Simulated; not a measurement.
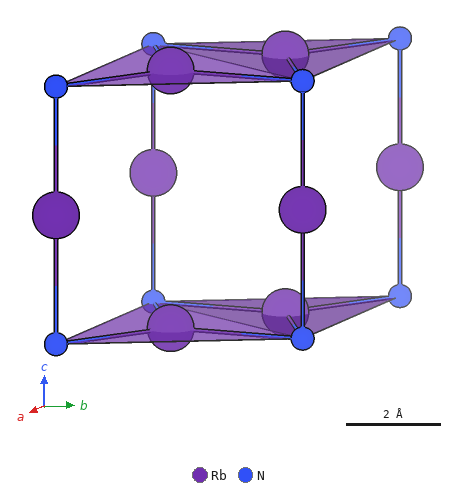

The structure (polyhedral view of the cell of the calculation, seen slightly off an axis; polyhedra are completed across the faces of the cell).

**Single-point calculation of Rb$_{3}$N**

System: Rb$_{3}$N (P6/mmm, 4 atoms in the cell).
Method: DFT PBE, scalar-relativistic, plane waves, PAW, spin-polarised.

The structure was made by swapping elements on the sites of another compound; it need not be a known phase. It belongs to a series of runs on one base structure; here: Li3N type (P6/mmm, No. 191). Figures and captions count atoms from 1; the log counts them from 0 in places.

**What the program printed**
```
Engine: dft, x86_64-unknown-linux-gnu
Pseudopotentials: kind: paw
Pseudopotential: Rb, paw, valence charge 9, recommended cutoff 420 eV (normal), Rb.paw
Pseudopotential: N, paw, valence charge 5, recommended cutoff 420 eV (normal), N.paw
Functional definition: PBE
  parameter kappa = 0.804
  parameter beta = 0.06672455060314922
  exchange = pbe_x(kappa = kappa, mu = beta*pi^2/3)
  correlation = pbe_c(beta = beta)
Crystal: 4 atoms, lattice volume = 136.248 Å³
Basis set: ecut = 420 eV, 2641 PW (Γ), exchange–correlation on 72×72×80 points (8 copies of the dense FFT grid, shifted against one another)
Bands: 21, of which v1, the nominal top of the filled ones, is band 16 counted from 1 (15 counted from 0)
Symmetry: 24 space group operations
Space group: P6/mmm (ITA 191), of the structure as read, at distance tolerance 5.1e-5 Å
Magnetic group: BNS 191.233 (UNI 1463), of the structure as read, at distance tolerance 5.1e-5 Å
k-points: 21 of 144
Non-local potential: Rb, projectors of the file, l = 0: 3, l = 1: 2, l = 2: 2
Non-local potential: N, projectors of the file, l = 0: 2, l = 1: 2, l = 2: 1
PAW form: soft (Blöchl's): semilocal exchange-correlation on the pseudo side does not see the compensation charge
PAW one-centre angular grid: Rb, 110 points (default); XC on 64 Gauss nodes
PAW one-centre angular grid: N, 110 points (default); XC on 64 Gauss nodes
Initial density: superposition of atomic densities (chi_scale 0.1, normalization cell, long waves kept (reshape's long-wave potential 0.02 eV rms))
Starting moments: Σ|m| = 1 μB on 1 of 4 sites
Initial wavefunctions: pseudopotential atomic-orbital guess
Functional: x = pbe(κ = 0.804, μ = 0.2195149727645171), c = pbe(β = 0.06672455060314922)
SCF iter   1: F=—  HF=-10183.496612 eV  |F-HF|=—  |Δ(HF+E_count)|=         —  Δρ=1.98e-2 (↑1.98e-2 ↓1.34e-2)  dr2=1.21e0  dr2_m=1.05e-1  M=0.433 μB ∫|m|=0.781 μB  β_m=0.30  ethr=3.10e-3  ⟨swp⟩=6.9  Hψ=4578  notcnv=0
preconditioner: auto → Kerker (q_TF=auto, 2.143 Å⁻¹)  [metal: Δε(μ)=0.050 eV  Ē_g=12.056 eV  σ=0.100 eV  W_gap=0.27  n_scr=20 (ndim 8)  ℏωp=16.2 eV  f_vac=0.000  D(μ)=1.20/eV (n_scr^D=2)]
spin=Collinear: Kerker preconditioning applied to the charge; magnetization (m = ρ↑ − ρ↓) channel mixes plain (no charge-response kernel on spin).
SCF iter   2: F=—  HF=-10183.421619 eV  |F-HF|=—  |Δ(HF+E_count)|=   7.50e-2  Δρ=1.14e-2 (↑1.14e-2 ↓1.13e-2)  dr2=9.14e-1  dr2_m=7.58e-2  M=0.377 μB ∫|m|=0.696 μB  β_m=0.30  ethr=3.10e-3  ⟨swp⟩=1.8  Hψ=1316  notcnv=0  defer=5
preconditioner: auto → Resta (q_TF=auto, 2.143 Å⁻¹)  ε∞=2.8  [insulator: Δε(μ)=0.140 eV  Ē_g=12.048 eV  σ=0.100 eV  W_gap=0.60  n_scr=20 (ndim 8)  ℏωp=16.2 eV  f_vac=0.000  D(μ)=0.57/eV (n_scr^D=0)  ε∞_Penn≈2.8]
spin=Collinear: Resta preconditioning applied to the charge; magnetization (m = ρ↑ − ρ↓) channel mixes plain (no charge-response kernel on spin).
SCF iter   3: F=—  HF=-10183.331129 eV  |F-HF|=—  |Δ(HF+E_count)|=   9.05e-2  Δρ=9.42e-3 (↑9.42e-3 ↓7.82e-3)  dr2=4.42e-1  dr2_m=3.70e-2  M=0.402 μB ∫|m|=0.721 μB  β_m=0.30  ethr=2.86e-3  ⟨swp⟩=1.0  Hψ=852  notcnv=0  defer=7
SCF iter   4: F=—  HF=-10183.238120 eV  |F-HF|=—  |Δ(HF+E_count)|=   9.30e-2  Δρ=4.05e-3 (↑4.05e-3 ↓2.79e-3)  dr2=3.88e-2  dr2_m=1.01e-2  M=0.530 μB ∫|m|=0.820 μB  β_m=0.30  ethr=1.38e-3  ⟨swp⟩=4.0  Hψ=1731  notcnv=0  defer=16
SCF iter   5: F=—  HF=-10183.240643 eV  |F-HF|=—  |Δ(HF+E_count)|=   2.52e-3  Δρ=3.62e-3 (↑2.63e-3 ↓3.62e-3)  dr2=1.85e-2  dr2_m=9.95e-3  M=0.454 μB ∫|m|=0.778 μB  β_m=0.30  ethr=1.21e-4  ⟨swp⟩=2.0  Hψ=1108  notcnv=0  defer=21
SCF iter   6: F=—  HF=-10183.244440 eV  |F-HF|=—  |Δ(HF+E_count)|=   3.80e-3  Δρ=2.17e-3 (↑2.15e-3 ↓2.17e-3)  dr2=2.27e-4  dr2_m=5.76e-3  M=0.461 μB ∫|m|=0.792 μB  β_m=1.00  ethr=5.78e-5  ⟨swp⟩=2.0  Hψ=997  notcnv=0  defer=21
SCF iter   7: F=—  HF=-10183.251860 eV  |F-HF|=—  |Δ(HF+E_count)|=   7.42e-3  Δρ=1.35e-3 (↑6.49e-4 ↓1.35e-3)  dr2=4.80e-4  dr2_m=1.19e-3  M=0.426 μB ∫|m|=0.805 μB  β_m=0.30  ethr=7.10e-7  ⟨swp⟩=3.0  Hψ=1566  notcnv=0  defer=21
SCF iter   8: F=—  HF=-10183.253003 eV  |F-HF|=—  |Δ(HF+E_count)|=   1.14e-3  Δρ=1.25e-3 (↑5.11e-4 ↓1.25e-3)  dr2=5.08e-4  dr2_m=9.06e-4  M=0.420 μB ∫|m|=0.807 μB  β_m=0.30  ethr=7.10e-7  ⟨swp⟩=2.0  Hψ=1148  notcnv=0  defer=22
Mixer restart at iter 8: flushing history
spin-set hold released at iteration 8 (site moments contracting): the magnetisation degrees of freedom join the quasi-Newton model from the next iteration; the mixer history was flushed
SCF iter   9: F=—  HF=-10183.253783 eV  |F-HF|=—  |Δ(HF+E_count)|=   7.80e-4  Δρ=1.02e-3 (↑5.01e-4 ↓1.02e-3)  dr2=3.15e-4  dr2_m=6.64e-4  M=0.416 μB ∫|m|=0.811 μB  β_m=0.65  ethr=7.10e-7  ⟨swp⟩=2.0  Hψ=1090  notcnv=0  defer=22
SCF iter  10: F=—  HF=-10183.255821 eV  |F-HF|=—  |Δ(HF+E_count)|=   2.04e-3  Δρ=8.93e-4 (↑4.27e-4 ↓8.93e-4)  dr2=3.11e-3  dr2_m=2.02e-4  M=0.394 μB ∫|m|=0.814 μB  β_m=0.23  ethr=7.10e-7  ⟨swp⟩=3.0  Hψ=1461  notcnv=0  defer=22  recentre
SCF iter  11: F=—  HF=-10183.255111 eV  |F-HF|=—  |Δ(HF+E_count)|=   7.10e-4  Δρ=6.09e-4 (↑3.18e-4 ↓6.09e-4)  dr2=1.01e-4  dr2_m=2.56e-4  M=0.404 μB ∫|m|=0.819 μB  β_m=0.56  ethr=7.10e-7  ⟨swp⟩=2.1  Hψ=1316  notcnv=0  defer=23
SCF iter  12: F=—  HF=-10183.255949 eV  |F-HF|=—  |Δ(HF+E_count)|=   8.37e-4  Δρ=9.76e-5 (↑3.54e-5 ↓9.76e-5)  dr2=2.01e-5  dr2_m=4.65e-6  M=0.386 μB ∫|m|=0.835 μB  β_m=0.78  ethr=3.16e-7  ⟨swp⟩=3.0  Hψ=1527  notcnv=0  defer=23
SCF iter  13: F=—  HF=-10183.255918 eV  |F-HF|=—  |Δ(HF+E_count)|=   3.07e-5  Δρ=6.53e-5 (↑1.74e-5 ↓6.53e-5)  dr2=1.03e-5  dr2_m=1.97e-6  M=0.386 μB ∫|m|=0.838 μB  β_m=0.89  ethr=6.29e-8  ⟨swp⟩=2.0  Hψ=1155  notcnv=0  defer=25
SCF iter  14: F=—  HF=-10183.255920 eV  |F-HF|=—  |Δ(HF+E_count)|=   2.28e-6  Δρ=7.67e-6 (↑6.59e-6 ↓7.67e-6)  dr2=3.16e-8  dr2_m=5.90e-8  M=0.386 μB ∫|m|=0.840 μB  β_m=0.95  ethr=3.23e-8  ⟨swp⟩=2.2  Hψ=1065  notcnv=0  defer=25
iter 15 did not close the SCF: its close was put off for a magnetic moment that had not settled (scf_convergence_deferred on its scf_iter line)
SCF iter  15: F=-10183.255921 eV  HF=-10183.255921 eV  |F-HF|=2.98e-9  |Δ(HF+E_count)|=   2.27e-7  Δρ=1.27e-6 (↑1.25e-6 ↓1.27e-6)  dr2=1.24e-9  dr2_m=1.44e-9  M=0.385 μB ∫|m|=0.840 μB  β_m=0.97  ethr=9.89e-11  ⟨swp⟩=7.2  Hψ=4660  notcnv=0
SCF iter  16: F=-10183.255921 eV  HF=-10183.255921 eV  |F-HF|=3.42e-10  |Δ(HF+E_count)|=   4.77e-9  Δρ=3.61e-7 (↑3.61e-7 ↓3.24e-7)  dr2=1.34e-10  dr2_m=1.18e-10  M=0.385 μB ∫|m|=0.840 μB  ethr=3.88e-12  ⟨swp⟩=1.0  Hψ=2503  notcnv=0
SCF 1 converged in 16 iterations: F = -10183.255921 eV  dr2 = 1.34e-10
  greatest PAW one-centre occupation: 0.976 electrons in one spin orbital (limit 2), on the Rb atom at site 0 (counted from 0), in its partial waves of l = 0
```

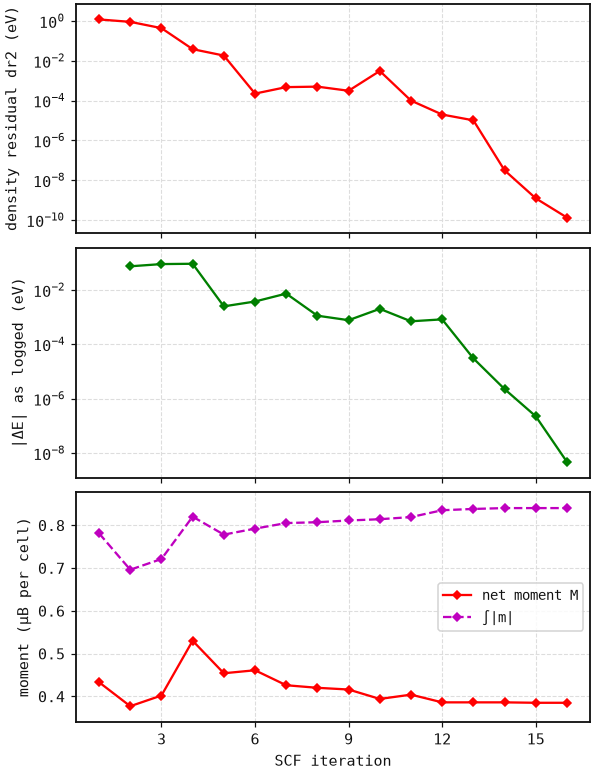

Convergence of the self-consistent field: density residual dr2, size of the energy change and magnetic moment against the SCF iteration. The residual falls unevenly and jumps up by a factor of two or more 2 times on the way down. The net moment starts and ends at 0.4 μB per cell.

```
SCF converged after 16 iterations
Magnetization: 0.3855 μB (16.1927 up, 15.8073 down)
Absolute magnetization: 0.8395 μB (∫|ρ↑−ρ↓|, with the PAW one-centre terms)
Spin contamination: 0.1279 ħ² per cell (⟨S²⟩ above its minimum at these occupations)
Per-site moments (μB) at R_I (Å): [(0.015065747232178652, 1.154172962889375), (-0.011962137010017223, 1.2627713697560725), (-0.01196213701001734, 1.2627713697560725), (0.5426194547807157, 1.154172962889375)]
Free energy (F): -10183.255921 eV
Harris-Foulkes:  -10183.255921 eV  (|F-HF|=3.42e-10)
Internal energy: -10183.247174 eV  (E = F + TS)
E sigma→0 (E₀):  -10183.251548 eV
Entropy (-TS):   -0.008746 eV (-2.187 meV/atom)
Fermi energy:    5.617573 eV
--- Per-component energies (eV) ---
  E_band       = -229.376372
  E_kinetic    = 706.623865
  E_local      = -2019.813738  (includes V_loc(G=0)·N_el)
  E_nonlocal   = 567.115709
  E_hartree    = 566.792992
  E_xc         = -452.665055
  E_vxc        = -488.250829  (∫ρ·V_xc dr)
  E_paw        = -7980.239399  (= ΣΔE_a)
  E_vpaw       = -128.637345  (= ΣTr[D̂ρ^β])
  E_aug_tail   = 0.000083  (compensation charges beyond the density's cutoff)
  E_ewald      = -1571.061630
  E_smearing   = -0.008746  (= −TS)
  E_closure    = -0.000000  (closes the sum)
  Σ components = -10183.255921   (vs F -10183.255921, Δ=0.00e0)
--- Forces (eV/Å), atoms counted from 1 ---
  atom   1  Rb     0.00000000    -0.00000000     0.00000000
  atom   2  Rb    -0.00000000     0.00000000     0.00000000
  atom   3  Rb     0.00000000    -0.00000000     0.00000000
  atom   4  N      0.00000000     0.00000000     0.00000000
  max |Σ_I F_I| component: 7.40e-17 eV/Å
--- Stress (GPa, compression-positive) ---
        3.985933      -0.000000       0.000000
       -0.000000       3.985933       0.000000
        0.000000       0.000000       2.343171
  P = ⅓ Tr σ = 3.4383 GPa (34.383 kbar)
--- Band table (eV; the first three rows and the last of 42) ---
  k-point 0 ↑: bands = ["-22.6698", "-22.0781", "-21.9538", "-7.3332", "-7.3332", "-7.0140", "-6.2990", "-6.2577", "-6.2577", "-5.8911", "-5.8737", "-5.6656", "-5.6656", "4.4351", "5.0957", "5.0957", "5.2463", "9.2513", "9.2513", "9.5971", "9.5971"]
  k-point 1 ↑: bands = ["-22.6686", "-22.0780", "-21.9545", "-7.3320", "-7.3320", "-7.0131", "-6.5461", "-6.3054", "-6.2382", "-6.2382", "-5.6865", "-5.6865", "-5.1057", "4.4699", "5.0172", "5.0172", "5.1968", "8.3247", "8.3247", "8.9787", "10.4268"]
  k-point 2 ↑: bands = ["-22.6674", "-22.0779", "-21.9552", "-7.3308", "-7.3308", "-6.9806", "-6.8342", "-6.3118", "-6.2171", "-6.2171", "-5.7090", "-5.7090", "-4.7271", "4.1493", "4.9439", "4.9439", "5.8086", "7.7687", "7.9520", "7.9520", "10.6605"]
  k-point 20 ↓: bands = ["-22.3926", "-22.3926", "-21.9417", "-7.8888", "-6.7492", "-6.7492", "-6.5460", "-6.5460", "-6.2137", "-6.1822", "-6.1822", "-5.3235", "-4.1137", "4.9722", "5.3357", "5.3357", "7.0993", "7.0993", "7.8987", "9.0727", "9.0727"]
--- Löwdin populations: 4 sites ---
  site symbol       q [e]    m [muB]
     0     Rb      8.5287    -0.1431
     1     Rb      8.3301    -0.0375
     2     Rb      8.3301    -0.0375
     3      N      6.3654     0.6299
  spilling = 0.013931 (of n_electrons = 32.000000)
```

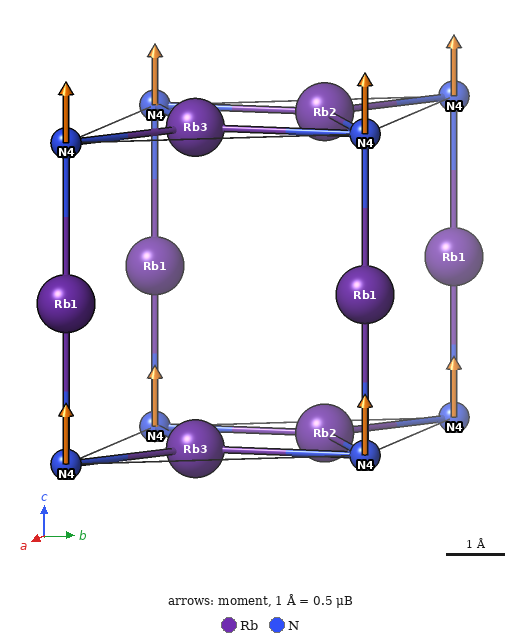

Magnetic moments of the sites as orange arrows (ball-and-stick view of the cell of the calculation, seen slightly off an axis; atoms are numbered from 1 in the order of the input); small moments hardly show. The run is collinear, so the axis drawn is arbitrary. Site moments: N4 (0.54 μB). They are counted near the atoms and needn't add up to the moment of the cell.

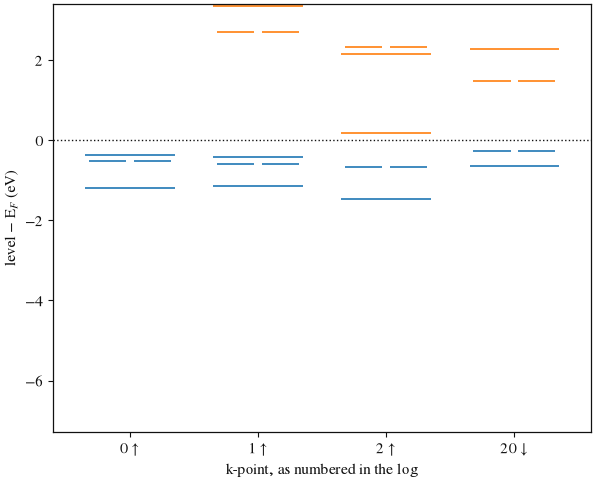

Kohn–Sham levels near the Fermi level (dotted) at the few k-points that the log prints; levels within 0.02 eV of each other stand side by side. The system is metallic on the full mesh.

The run was set up as follows.

**Input file**
```yaml
crystal:
  lattice:
    - [5.3022646563, 0.0, 0.0]
    - [-2.6511323282, 4.5918958901, 0.0]
    - [0.0, 0.0, 5.5959901231]
  atoms:
    - { symbol: Rb, position: [0.0, 0.0, 0.5] }
    - { symbol: Rb, position: [0.3333333333, 0.6666666667, 0.0] }
    - { symbol: Rb, position: [0.6666666667, 0.3333333333, 0.0] }
    - { symbol: "N", position: [0.0, 0.0, 0.0], spin: 1.0 }
basis:
  ecutwfc: 420
kpoints:
  mp_grid: { grid: [6, 6, 4] }
hamiltonian:
  xc: pbe
scf:
  occupations: { method: gaussian, width: 0.1 }
  lower_state_search: "off"
output:
  forces: true
  stress: true
  eigenvalues: true
  populations: true
magnetization:
  spin_polarized: true
```

Command:
```bash
dft run input.yaml --threads 1 --pin off --max-ram 2560MiB --backend cpu --events-out ev --progress --plain --runs-dir out
```

**Summary**

```json
{"quantity": "outcome", "value": "converged"}
{"quantity": "space group (tolerance 0.01 Å)", "value": "P6/mmm (191)"}
{"quantity": "electrons treated", "value": "32"}
{"quantity": "free energy", "value": "−10183.2559 eV"}
{"quantity": "Fermi energy", "value": "5.618 eV"}
{"quantity": "gap on the k-point mesh", "value": "none (metallic)"}
{"quantity": "net moment of the cell", "value": "0.39 μB"}
{"quantity": "integrated absolute moment", "value": "0.84 μB"}
{"quantity": "pressure", "value": "3.44 GPa"}
{"quantity": "largest force (length of the vector)", "value": "under 0.001 eV/Å"}
{"quantity": "hardware", "value": "1 thread of Intel Xeon (Granite Rapids), 192 GiB of memory available, shared host"}
{"quantity": "wall time", "value": "5.3 s"}
{"quantity": "peak memory", "value": "0.44 GiB"}
```
